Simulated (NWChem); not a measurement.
Run report: AlBHO2F3, single-point calculation

- system: AlBHO2F3
- method: revPBE/pcseg-1, RKS (NWChem 7.3.0)

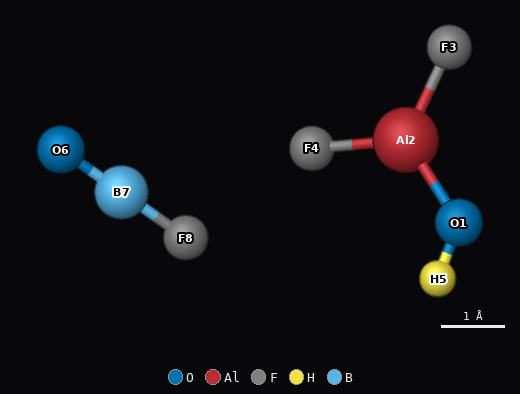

*The structure as given in the input (ball-and-stick view, seen at a tilt; atoms are numbered from 1 in the order of the input). Sticks mark near contacts.*

Bond lengths as drawn: Al–F 1.63 to 1.64 Å, Al–O 1.67 Å, B–F 1.28 Å, B–O 1.21 Å and H–O 0.96 Å.

Input:
```
start calc
title "AlBF3HO2 energy"
memory total 2200 mb

geometry noautosym nocenter noautoz
  O       -0.005460       1.241700       0.010680
  Al       0.175740      -0.420500       0.100380
  F        1.477440      -1.035900       0.870880
  F       -0.907860      -1.457100      -0.558420
  H       -0.739860       1.671800      -0.423520
  O       -2.480570      -3.800140      -3.398380
  B       -2.710000      -2.840780      -2.704680
  F       -2.954000      -1.820820      -1.967090
end

basis spherical bse
  * library pcseg-1
end

dft
  xc revpbe cpbe96
  grid fine
  convergence energy 1e-08
  maxiter 100
  mulliken
  noprint "final vectors analysis"
end

task dft energy
```

Launched with:
```bash
nwchem calc.nw > calc.out
```

Log:
```
Northwest Computational Chemistry Package (NWChem) 7.3.0
             --------------------------------------------------------

           Job information
           ---------------

    nwchem branch   = 7.3.0
    use scalapack   = T
    input           = calc.nw
    prefix          = calc.
    data base       = ./calc.db
    status          = startup
    nproc           =        1

           Memory information
           ------------------

    heap     =     72089600 doubles =      550.0 Mbytes
    stack    =     72089597 doubles =      550.0 Mbytes
    global   =    144179200 doubles =     1100.0 Mbytes (distinct from heap & stack)
    total    =    288358397 doubles =     2200.0 Mbytes
    verify   = yes
    hardfail = no

           Directory information
           ---------------------

  0 permanent = .
  0 scratch   = .

                                NWChem Input Module
                                -------------------

                                  AlBF3HO2 energy
                                  ---------------

 Scaling coordinates for geometry "geometry" by  1.889725989
 (inverse scale =  0.529177249)

                             Geometry "geometry" -> ""
                             -------------------------

 Output coordinates in angstroms (scale by  1.889725989 to convert to a.u.)

  No.       Tag          Charge          X              Y              Z
 ---- ---------------- ---------- -------------- -------------- --------------
    1 O                    8.0000    -0.00546000     1.24170000     0.01068000
    2 Al                  13.0000     0.17574000    -0.42050000     0.10038000
    3 F                    9.0000     1.47744000    -1.03590000     0.87088000
    4 F                    9.0000    -0.90786000    -1.45710000    -0.55842000
    5 H                    1.0000    -0.73986000     1.67180000    -0.42352000
    6 O                    8.0000    -2.48057000    -3.80014000    -3.39838000
    7 B                    5.0000    -2.71000000    -2.84078000    -2.70468000
    8 F                    9.0000    -2.95400000    -1.82082000    -1.96709000

      Atomic Mass
      -----------

      O                 15.994910
      Al                26.981540
      F                 18.998400
      H                  1.007825
      B                 11.009310

 Effective nuclear repulsion energy (a.u.)     316.2021661453

            Nuclear Dipole moment (a.u.)
            ----------------------------
        X                 Y               Z
 ---------------- ---------------- ----------------
  -100.8230419975  -146.0578665203  -103.2456518176

            XYZ format geometry
            -------------------
     8
 geometry
 O                    -0.00546000     1.24170000     0.01068000
 Al                    0.17574000    -0.42050000     0.10038000
 F                     1.47744000    -1.03590000     0.87088000
 F                    -0.90786000    -1.45710000    -0.55842000
 H                    -0.73986000     1.67180000    -0.42352000
 O                    -2.48057000    -3.80014000    -3.39838000
 B                    -2.71000000    -2.84078000    -2.70468000
 F                    -2.95400000    -1.82082000    -1.96709000

 ==============================================================================
                                internuclear distances
 ------------------------------------------------------------------------------
       center one      |      center two      | atomic units |  angstroms
 ------------------------------------------------------------------------------
    2 Al               |   1 O                |     3.16425  |     1.67445
    3 F                |   2 Al               |     3.08599  |     1.63304
    4 F                |   2 Al               |     3.09520  |     1.63791
    5 H                |   1 O                |     1.80551  |     0.95544
    7 B                |   6 O                |     2.27885  |     1.20591
    8 F                |   7 B                |     2.42290  |     1.28214
 ------------------------------------------------------------------------------
                         number of included internuclear distances:          6
 ==============================================================================

 ==============================================================================
                                 internuclear angles
 ------------------------------------------------------------------------------
        center 1       |       center 2       |       center 3       |  degrees
 ------------------------------------------------------------------------------
    2 Al               |   1 O                |   5 H                |   123.67
    1 O                |   2 Al               |   3 F                |   119.05
    1 O                |   2 Al               |   4 F                |   122.35
    3 F                |   2 Al               |   4 F                |   118.60
    6 O                |   7 B                |   8 F                |   180.00
 ------------------------------------------------------------------------------
                            number of included internuclear angles:          5
 ==============================================================================

 Summary of "ao basis" -> "" (spherical)
 ------------------------------------------------------------------------------
       Tag                 Description            Shells   Functions and Types
 ---------------- ------------------------------  ------  ---------------------
 *                          pcseg-1                   on all atoms

  pbe96 is a nonlocal functional; adding pw91lda local functional.

                                 NWChem DFT Module
                                 -----------------

                                  AlBF3HO2 energy

                      Basis "ao basis" -> "ao basis" (spherical)
                      -----
  [basis functions not shown]

 Summary of "ao basis" -> "ao basis" (spherical)
 ------------------------------------------------------------------------------
       Tag                 Description            Shells   Functions and Types
 ---------------- ------------------------------  ------  ---------------------
 O                          pcseg-1                  6       14   3s2p1d
 Al                         pcseg-1                  8       18   4s3p1d
 F                          pcseg-1                  6       14   3s2p1d
 H                          pcseg-1                  3        5   2s1p
 B                          pcseg-1                  6       14   3s2p1d

 Summary of "ao basis" -> "ao basis" (spherical)
 ------------------------------------------------------------------------------
       Tag                 Description            Shells   Functions and Types
 ---------------- ------------------------------  ------  ---------------------
 O                          pcseg-1                  6       14   3s2p1d
 Al                         pcseg-1                  8       18   4s3p1d
 F                          pcseg-1                  6       14   3s2p1d
 H                          pcseg-1                  3        5   2s1p
 B                          pcseg-1                  6       14   3s2p1d

  Caching 1-el integrals
  itol2e modified to match energy
  convergence criterion.
  tol_rho modified to match energy
  convergence criterion.

            General Information
            -------------------
          SCF calculation type: DFT
          Wavefunction type:  closed shell.
          No. of atoms     :     8
          No. of electrons :    62
           Alpha electrons :    31
            Beta electrons :    31
          Charge           :     0
          Spin multiplicity:     1
          Use of symmetry is: off; symmetry adaption is: off
          Maximum number of iterations: 100
          AO basis - number of functions:   107
                     number of shells:    47
          Convergence on energy requested:  1.00D-08
          Convergence on density requested:  1.00D-05
          Convergence on gradient requested:  5.00D-04

              XC Information
              --------------
                        RevPBE Exchange Functional  1.000
            Perdew 1991 LDA Correlation Functional  1.000 local
           PerdewBurkeErnz. Correlation Functional  1.000 non-local

             Grid Information
             ----------------
          Grid used for XC integration:  fine
          Radial quadrature: Mura-Knowles
          Angular quadrature: Lebedev.
          Tag              B.-S. Rad. Rad. Pts. Rad. Cut. Ang. Pts.
          ---              ---------- --------- --------- ---------
          O                   0.60       70          15.0       590
          Al                  1.25      123          13.0       770
          F                   0.50       70          14.0       590
          H                   0.35       60          14.0       590
          B                   0.85       70          15.0       590
          Grid pruning is: on
          Number of quadrature shells:   603
          Spatial weights used:  Erf1

          Convergence Information
          -----------------------
          Convergence aids based upon iterative change in
          total energy or number of iterations.
          Levelshifting, if invoked, occurs when the
          HOMO/LUMO gap drops below (HL_TOL):  1.00D-02
          DIIS, if invoked, will attempt to extrapolate
          using up to (NFOCK): 10 stored Fock matrices.

                    Damping( 0%)  Levelshifting(0.5)       DIIS
                  --------------- ------------------- ---------------
          dE  on:    start            ASAP                start
          dE off:    2 iters        100 iters           100 iters

      Screening Tolerance Information
      -------------------------------
          Density screening/tol_rho:  1.00D-11
          AO Gaussian exp screening on grid/accAOfunc:  18
          CD Gaussian exp screening on grid/accCDfunc:  20
          XC Gaussian exp screening on grid/accXCfunc:  20
          Schwarz screening/accCoul:  1.00D-09

      Superposition of Atomic Density Guess
      -------------------------------------

 Sum of atomic energies:        -714.38706975

      Non-variational initial energy
      ------------------------------

 Total energy =    -715.445185
 1-e energy   =   -1621.287862
 2-e energy   =     589.640510
 HOMO         =      -0.530108
 LUMO         =      -0.080475

   Time after variat. SCF:      0.4

     ---------------------------------------------
      Total Density - Mulliken Population Analysis
     ---------------------------------------------

    Atom       Charge   Shell Charges
 -----------   ------   -------------------------------------------------------
    1 O    8     8.95   2.00  0.92  0.84  3.23  1.96  0.00
    2 Al  13    10.99   2.00  2.00  0.35  0.04  5.99  0.38  0.05  0.19
    3 F    9     9.72   2.00  0.97  0.98  3.65  2.12  0.00
    4 F    9     9.72   2.00  0.97  0.98  3.65  2.12  0.00
    5 H    1     0.62   0.53  0.03  0.05
    6 O    8     8.86   2.00  0.96  0.83  3.24  1.82  0.01
    7 B    5     3.82   2.00  0.57  0.10  0.94  0.08  0.11
    8 F    9     9.33   2.00  0.96  0.92  3.53  1.92  0.01
   Time prior to 1st pass:      0.4

 Grid_pts file          = ./calc.gridpts.0
 Record size in doubles =  12289        No. of grid_pts per rec  =   3070
 Max. records in memory =    168        Max. recs in file   = *********

           Memory utilization after 1st SCF pass:
           Heap Space remaining (MW):       36.46            36463720
          Stack Space remaining (MW):       72.09            72088828

   convergence    iter        energy       DeltaE   RMS-Dens  Diis-err    time
 ---------------- ----- ----------------- --------- --------- ---------  ------
 d= 0,ls=0.0,diis     1   -717.5642787478 -1.03D+03  2.35D-02  2.33D+00     2.0
 d= 0,ls=0.0,diis     2   -716.3707791262  1.19D+00  1.71D-02  1.44D+01     3.4
 d= 0,ls=0.0,diis     3   -717.7588628253 -1.39D+00  4.32D-03  6.78D-01     4.8
 d= 0,ls=0.0,diis     4   -717.8159432460 -5.71D-02  1.16D-03  9.80D-02     6.2
 d= 0,ls=0.0,diis     5   -717.8242117762 -8.27D-03  2.59D-04  1.97D-03     7.6
  Resetting Diis
 d= 0,ls=0.0,diis     6   -717.8243399918 -1.28D-04  1.07D-04  6.00D-04     9.1
 d= 0,ls=0.0,diis     7   -717.8243919401 -5.19D-05  1.15D-04  5.25D-05    10.5
 d= 0,ls=0.0,diis     8   -717.8243593983  3.25D-05  7.90D-05  3.88D-04    12.0
 d= 0,ls=0.0,diis     9   -717.8243972985 -3.79D-05  1.09D-05  4.16D-06    13.4
 d= 0,ls=0.0,diis    10   -717.8243976105 -3.12D-07  4.01D-06  7.88D-07    14.9
 d= 0,ls=0.0,diis    11   -717.8243976923 -8.18D-08  4.06D-07  6.49D-09    16.3
 d= 0,ls=0.0,diis    12   -717.8243976929 -6.00D-10  1.23D-07  1.02D-09    17.8

         Total DFT energy =     -717.824397692936
      One electron energy =    -1626.217322528398
           Coulomb energy =      663.796373946095
    Exchange-Corr. energy =      -71.605615255931
 Nuclear repulsion energy =      316.202166145299

 Numeric. integr. density =       62.000001031590

     Total iterative time =     17.4s

     ---------------------------------------------
      Total Density - Mulliken Population Analysis
     ---------------------------------------------

    Atom       Charge   Shell Charges
 -----------   ------   -------------------------------------------------------
    1 O    8     8.57   1.99  0.89  0.86  2.97  1.85  0.01
    2 Al  13    11.70   2.00  1.99  0.48 -0.02  5.98  0.82  0.13  0.32
    3 F    9     9.47   2.00  0.94  1.01  3.43  2.10  0.01
    4 F    9     9.49   2.00  0.94  1.01  3.43  2.11  0.01
    5 H    1     0.76   0.69  0.02  0.06
    6 O    8     8.28   2.00  0.93  0.83  2.89  1.61  0.02
    7 B    5     4.57   1.99  0.58  0.04  1.58  0.24  0.13
    8 F    9     9.15   2.00  0.96  0.93  3.44  1.82  0.01

     -------------------------------------------
      Total Density - Lowdin Population Analysis
     -------------------------------------------

    Atom       Charge   Shell Charges
 -----------   ------   -------------------------------------------------------
    1 O    8     8.37   1.99  0.81  0.69  2.82  2.05  0.01
    2 Al  13    12.17   2.00  1.91  0.42  0.14  5.89  0.98  0.29  0.55
    3 F    9     9.30   1.99  0.93  0.86  3.31  2.21  0.01
    4 F    9     9.30   1.99  0.93  0.86  3.32  2.21  0.01
    5 H    1     0.85   0.57  0.13  0.14
    6 O    8     8.15   1.99  0.84  0.72  2.74  1.83  0.03
    7 B    5     4.89   1.97  0.45  0.20  1.43  0.54  0.30
    8 F    9     8.97   1.99  0.91  0.79  3.30  1.97  0.02

 center of mass
 --------------
 x =  -1.63752528 y =  -2.41876731 z =  -1.67020446

 moments of inertia (a.u.)
 ------------------
        1877.309008397769        -673.050625891800        -938.380349803890
        -673.050625891800        2024.988232118007        -753.830298090575
        -938.380349803890        -753.830298090575        2048.298921019998

     Multipole analysis of the density
     ---------------------------------

     L   x y z        total         alpha         beta         nuclear
     -   - - -        -----         -----         ----         -------
     0   0 0 0     -0.000000    -31.000000    -31.000000     62.000000

     1   1 0 0     -0.627262     50.097890     50.097890   -100.823042
     1   0 1 0      1.187144     73.622505     73.622505   -146.057867
     1   0 0 1      0.193006     51.719329     51.719329   -103.245652

     2   2 0 0    -31.259266   -359.333580   -359.333580    687.407894
     2   1 1 0     -4.026603   -284.470994   -284.470994    564.915384
     2   1 0 1     -4.007394   -311.025381   -311.025381    618.043368
     2   0 2 0    -42.215921   -435.193096   -435.193096    828.170271
     2   0 1 1     -8.660215   -311.477526   -311.477526    614.294838
     2   0 0 2    -35.768097   -328.097058   -328.097058    620.426020

 Task  times  cpu:       17.7s     wall:       17.7s
 Total times  cpu:       17.8s     wall:       17.8s
```

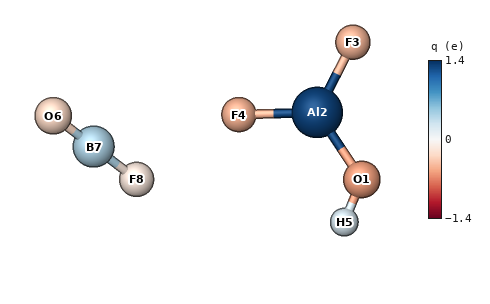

*Mulliken charges, as the colour of each atom (ball-and-stick view, seen on its broad side; atoms are numbered from 1 in the order of the input).*

By element: O −0.57 to −0.28, Al +1.30, F −0.49 to −0.15, H +0.24 and B +0.43 e.

Summary:

- outcome: converged
- total energy: −717.824398 hartree
- basis functions: 107
- dipole moment: 3.45 D
- hardware: 1 thread of Intel Xeon (Sapphire Rapids), 16 GiB of memory available, shared host
- wall time: 19 s
- peak memory: 0.11 GiB
